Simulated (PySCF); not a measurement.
## Geometry relaxation, with input and output: C$_{5}$H$_{11}$BO$_{3}$ (part 2 of 2)

The same run, continued: C$_{5}$H$_{11}$BO$_{3}$, SMILES CCCC[B-](O)=[OH+].[C-]#[O+]; PBE0-D3(BJ)/ma-def2-SVP geometry optimisation, gas phase (PySCF 2.14.0). 

Geometry of the input (Å):
```
C  2.7006  0.8117  0.0530
C  1.6708  -0.3008  0.2083
C  0.2432  0.2263  0.0863
C  -0.7963  -0.8887  0.2317
B  -2.3093  -0.4141  0.0608
O  -3.2694  -1.0745  0.7470
O  -2.5919  0.6210  -0.7798
H  2.5731  1.5605  0.8318
H  3.7112  0.4146  0.1204
H  2.5874  1.3011  -0.9120
H  1.8401  -1.0608  -0.5578
H  1.7968  -0.7808  1.1817
H  0.1159  0.7096  -0.8832
H  0.0691  0.9833  0.8535
H  -0.6695  -1.3799  1.1975
H  -0.5884  -1.6507  -0.5244
H  -4.1792  -0.8022  0.6146
H  -3.5114  0.8805  -0.8685
C  -2.3111  0.4104  -3.0368
O  -1.2302  0.0979  -3.1721
```

Trajectory as extended XYZ, continued
```
20
Properties=species:S:1:pos:R:3:forces:R:3 step=7 energy=-12162.43876
C     2.7167    0.7563    0.0150   -0.0112  -0.0116   0.0068
C     1.6576   -0.3074    0.2627    0.0015   0.0224  -0.0094
C     0.2355    0.2383    0.2537   -0.0056  -0.0175   0.0002
C    -0.8326   -0.8219    0.5046    0.0133   0.0055  -0.0093
B    -2.3255   -0.3305    0.4488    0.0120  -0.0299   0.0049
O    -3.2899   -1.0981    1.0471    0.0086   0.0018   0.0019
O    -2.6122    0.8271   -0.2245   -0.0092   0.0417  -0.0131
H     2.6732    1.5489    0.7798    0.0034   0.0002   0.0000
H     3.7330    0.3332    0.0339    0.0030  -0.0008  -0.0025
H     2.5757    1.2392   -0.9656    0.0019   0.0017  -0.0017
H     1.7428   -1.0997   -0.5025    0.0040  -0.0069   0.0079
H     1.8496   -0.8032    1.2311    0.0026  -0.0096  -0.0042
H     0.0430    0.7334   -0.7134   -0.0036   0.0068   0.0069
H     0.1509    1.0364    1.0131   -0.0009   0.0037  -0.0050
H    -0.6623   -1.3344    1.4674   -0.0049   0.0024   0.0022
H    -0.7416   -1.6244   -0.2546   -0.0037  -0.0042   0.0084
H    -4.1949   -0.7871    0.9579    0.0001   0.0013  -0.0039
H    -3.5374    1.0856   -0.2578    0.0035  -0.0072  -0.0042
C    -2.2978    0.3914   -3.3075   -0.0846   0.0252   0.0080
O    -1.2176    0.0670   -3.3049    0.0696  -0.0249   0.0062
20
Properties=species:S:1:pos:R:3:forces:R:3 step=8 energy=-12162.43898
C     2.7372    0.7340    0.0032   -0.0093  -0.0133   0.0020
C     1.6682   -0.3208    0.2469   -0.0013   0.0337  -0.0061
C     0.2519    0.2405    0.2538   -0.0003  -0.0346   0.0003
C    -0.8242   -0.8085    0.5177    0.0168   0.0205   0.0023
B    -2.3134   -0.3074    0.4510    0.0025  -0.0326   0.0094
O    -3.2877   -1.0725    1.0367    0.0069   0.0058  -0.0025
O    -2.5876    0.8564   -0.2163    0.0035   0.0420  -0.0226
H     2.7088    1.5179    0.7775    0.0025  -0.0001   0.0005
H     3.7488    0.2993    0.0088    0.0016  -0.0004  -0.0020
H     2.5940    1.2299   -0.9705    0.0014   0.0019  -0.0006
H     1.7393   -1.1051   -0.5278    0.0036  -0.0119   0.0078
H     1.8614   -0.8294    1.2084    0.0040  -0.0091  -0.0022
H     0.0535    0.7370   -0.7112    0.0001   0.0103   0.0040
H     0.1846    1.0393    1.0139   -0.0057   0.0064  -0.0050
H    -0.6616   -1.3045    1.4906    0.0001  -0.0029  -0.0013
H    -0.7348   -1.6255   -0.2257   -0.0104  -0.0047   0.0002
H    -4.1892   -0.7522    0.9440    0.0021  -0.0035  -0.0024
H    -3.5108    1.1201   -0.2607   -0.0021  -0.0098   0.0011
C    -2.3101    0.3949   -3.2892   -0.0300   0.0082   0.0045
O    -1.2338    0.0572   -3.3169    0.0140  -0.0061   0.0126
20
Properties=species:S:1:pos:R:3:forces:R:3 step=9 energy=-12162.43907
C     2.7566    0.7167   -0.0057   -0.0030  -0.0082  -0.0031
C     1.6799   -0.3309    0.2333   -0.0025   0.0241  -0.0008
C     0.2680    0.2411    0.2484    0.0035  -0.0312  -0.0016
C    -0.8145   -0.7995    0.5181    0.0124   0.0253   0.0110
B    -2.3007   -0.2915    0.4399   -0.0057  -0.0187   0.0090
O    -3.2826   -1.0534    1.0170    0.0028   0.0063  -0.0072
O    -2.5656    0.8753   -0.2269    0.0118   0.0218  -0.0186
H     2.7389    1.4938    0.7758    0.0011  -0.0008   0.0007
H     3.7645    0.2735   -0.0093   -0.0001  -0.0005  -0.0009
H     2.6132    1.2228   -0.9742    0.0004   0.0010   0.0005
H     1.7426   -1.1104   -0.5469    0.0019  -0.0100   0.0043
H     1.8719   -0.8489    1.1900    0.0036  -0.0035   0.0005
H     0.0678    0.7401   -0.7149    0.0032   0.0079  -0.0002
H     0.2107    1.0402    1.0090   -0.0066   0.0052  -0.0026
H    -0.6605   -1.2845    1.4980    0.0051  -0.0055  -0.0036
H    -0.7258   -1.6262   -0.2142   -0.0112  -0.0038  -0.0061
H    -4.1818   -0.7282    0.9181    0.0026  -0.0054  -0.0001
H    -3.4880    1.1394   -0.2826   -0.0050  -0.0064   0.0053
C    -2.3229    0.3980   -3.2719    0.0211  -0.0089  -0.0021
O    -1.2495    0.0517   -3.3157   -0.0354   0.0113   0.0157
20
Properties=species:S:1:pos:R:3:forces:R:3 step=10 energy=-12162.43921
C     2.7651    0.7116   -0.0089    0.0040  -0.0001  -0.0052
C     1.6865   -0.3336    0.2292   -0.0018   0.0039   0.0022
C     0.2756    0.2403    0.2426    0.0047  -0.0117  -0.0031
C    -0.8089   -0.7977    0.5108    0.0024   0.0141   0.0099
B    -2.2942   -0.2882    0.4282   -0.0067   0.0003   0.0037
O    -3.2778   -1.0495    1.0026   -0.0012   0.0035  -0.0074
O    -2.5570    0.8791   -0.2399    0.0096  -0.0028  -0.0043
H     2.7492    1.4882    0.7732    0.0006  -0.0012   0.0004
H     3.7721    0.2664   -0.0130   -0.0005  -0.0006  -0.0003
H     2.6229    1.2191   -0.9769    0.0000   0.0000   0.0010
H     1.7489   -1.1143   -0.5501    0.0004  -0.0040   0.0006
H     1.8769   -0.8525    1.1859    0.0014   0.0025   0.0022
H     0.0774    0.7406   -0.7206    0.0043   0.0020  -0.0030
H     0.2181    1.0399    1.0027   -0.0031   0.0013   0.0000
H    -0.6583   -1.2825    1.4913    0.0060  -0.0041  -0.0033
H    -0.7216   -1.6256   -0.2204   -0.0054  -0.0014  -0.0067
H    -4.1769   -0.7254    0.9002    0.0018  -0.0034   0.0005
H    -3.4799    1.1408   -0.2983   -0.0033  -0.0002   0.0044
C    -2.3298    0.3991   -3.2670    0.0365  -0.0136  -0.0034
O    -1.2563    0.0521   -3.3056   -0.0499   0.0154   0.0120
20
Properties=species:S:1:pos:R:3:forces:R:3 step=11 energy=-12162.43926
C     2.7755    0.7059   -0.0135    0.0066   0.0053  -0.0045
C     1.6947   -0.3365    0.2259    0.0003  -0.0132   0.0035
C     0.2849    0.2395    0.2359    0.0028   0.0095  -0.0031
C    -0.8020   -0.7956    0.5030   -0.0062  -0.0014   0.0026
B    -2.2865   -0.2847    0.4181   -0.0008   0.0143  -0.0014
O    -3.2714   -1.0475    0.9878   -0.0030  -0.0023  -0.0040
O    -2.5478    0.8844   -0.2483    0.0016  -0.0178   0.0078
H     2.7609    1.4838    0.7673    0.0006  -0.0012   0.0001
H     3.7816    0.2585   -0.0162    0.0000  -0.0008  -0.0001
H     2.6350    1.2121   -0.9824    0.0000  -0.0006   0.0006
H     1.7570   -1.1200   -0.5508   -0.0005   0.0014  -0.0011
H     1.8832   -0.8537    1.1840   -0.0001   0.0067   0.0022
H     0.0895    0.7402   -0.7277    0.0046  -0.0037  -0.0033
H     0.2270    1.0403    0.9950   -0.0001  -0.0022   0.0009
H    -0.6532   -1.2819    1.4830    0.0051  -0.0019  -0.0024
H    -0.7171   -1.6235   -0.2289    0.0002   0.0019  -0.0036
H    -4.1708   -0.7249    0.8833    0.0002   0.0001  -0.0001
H    -3.4714    1.1445   -0.3062    0.0011   0.0048   0.0018
C    -2.3382    0.4001   -3.2647    0.0163  -0.0065  -0.0016
O    -1.2647    0.0528   -3.2936   -0.0285   0.0075   0.0056
20
Properties=species:S:1:pos:R:3:forces:R:3 step=12 energy=-12162.43928
C     2.7817    0.7027   -0.0162    0.0039   0.0041  -0.0029
C     1.6994   -0.3379    0.2245    0.0017  -0.0128   0.0027
C     0.2902    0.2395    0.2326    0.0006   0.0126  -0.0021
C    -0.7979   -0.7943    0.4994   -0.0060  -0.0055  -0.0019
B    -2.2824   -0.2830    0.4149    0.0025   0.0130  -0.0004
O    -3.2676   -1.0475    0.9819   -0.0021  -0.0048  -0.0021
O    -2.5434    0.8875   -0.2489   -0.0020  -0.0135   0.0073
H     2.7675    1.4821    0.7631    0.0008  -0.0009   0.0000
H     3.7871    0.2540   -0.0176    0.0005  -0.0007  -0.0002
H     2.6421    1.2073   -0.9861    0.0003  -0.0005   0.0002
H     1.7614   -1.1231   -0.5504   -0.0006   0.0017  -0.0005
H     1.8867   -0.8532    1.1839    0.0002   0.0058   0.0015
H     0.0962    0.7397   -0.7317    0.0043  -0.0044  -0.0024
H     0.2324    1.0410    0.9910   -0.0004  -0.0023   0.0005
H    -0.6491   -1.2818    1.4788    0.0043  -0.0014  -0.0017
H    -0.7141   -1.6218   -0.2333    0.0007   0.0025  -0.0012
H    -4.1671   -0.7253    0.8775    0.0001   0.0013  -0.0005
H    -3.4670    1.1480   -0.3052    0.0028   0.0049   0.0010
C    -2.3429    0.4007   -3.2643   -0.0045   0.0006   0.0002
O    -1.2696    0.0530   -3.2883   -0.0073   0.0002   0.0025
```

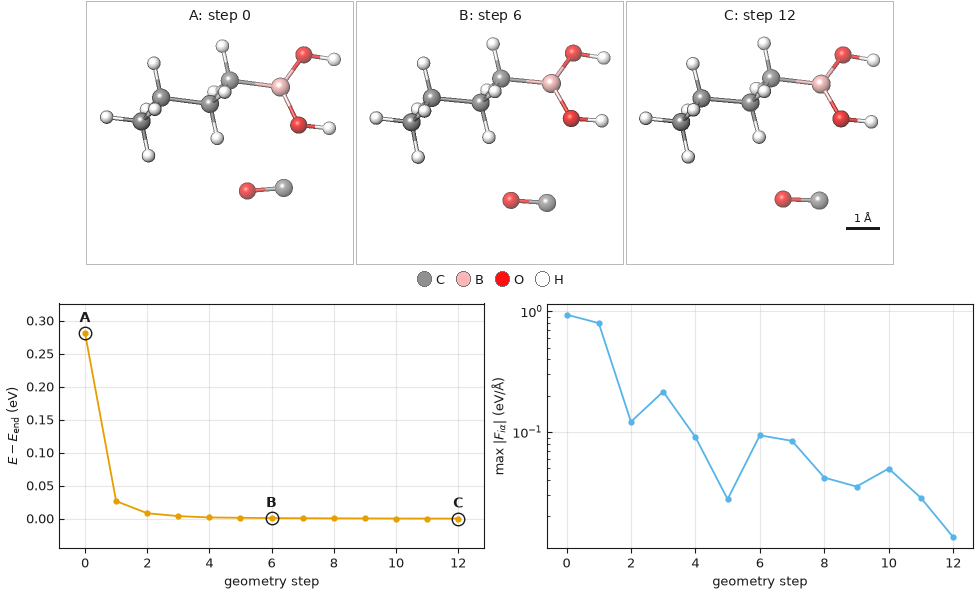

Fig. 1: Frames of the relaxation (ball-and-stick view, seen at a tilt) above the curves, on which the letters mark them (steps are counted from 0).

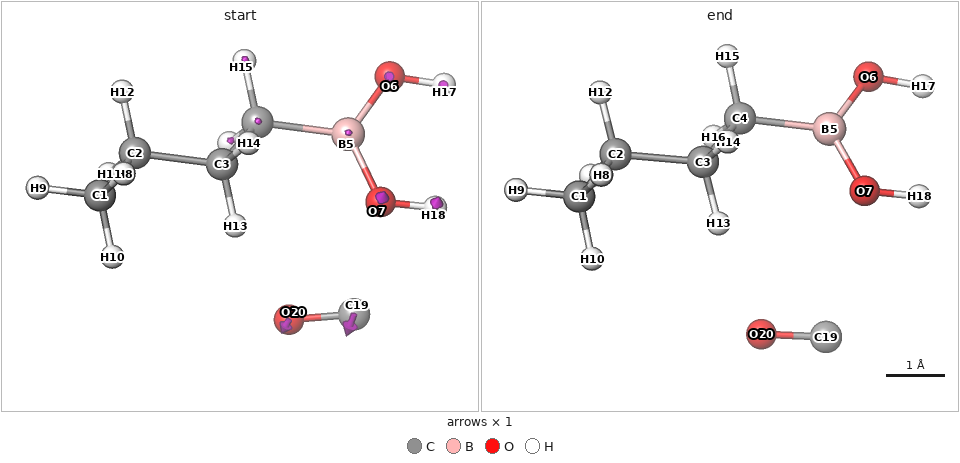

Fig. 2: Before (left) and after (right) the relaxation, at one scale (ball-and-stick view, seen at a tilt). The pink arrows give the displacements, at true length. C19 moves most after the best rigid fit: 0.48 Å. Largest moves by element: C 0.48 Å, O 0.32 Å, H 0.30 Å, B 0.11 Å. Among the contacts that change: C4–B5 1.595 → 1.572 Å, B5–O6 1.352 → 1.370 Å, C4–H16 1.093 → 1.108 Å, C1–H10 1.088 → 1.102 Å. Among the angles that change: H13–C3–H14 107.4° → 105.2°, B5–C4–H16 108.3° → 106.2°. Over 12 geometry steps the energy falls by 0.281 eV. Largest force component: 0.94 eV/Å at the start, 0.013 eV/Å at the end. (Atoms are counted from 1 in the order of the input.)

Results in brief

```tsv
quantity	value
outcome	converged
total energy	−446.961403 hartree
dipole moment	2.34 D
point group	C1
wall time	5.1 min
peak memory	0.97 GiB
```

Hardware used: one thread of Intel Xeon 6975P-C. The host was shared with other jobs.
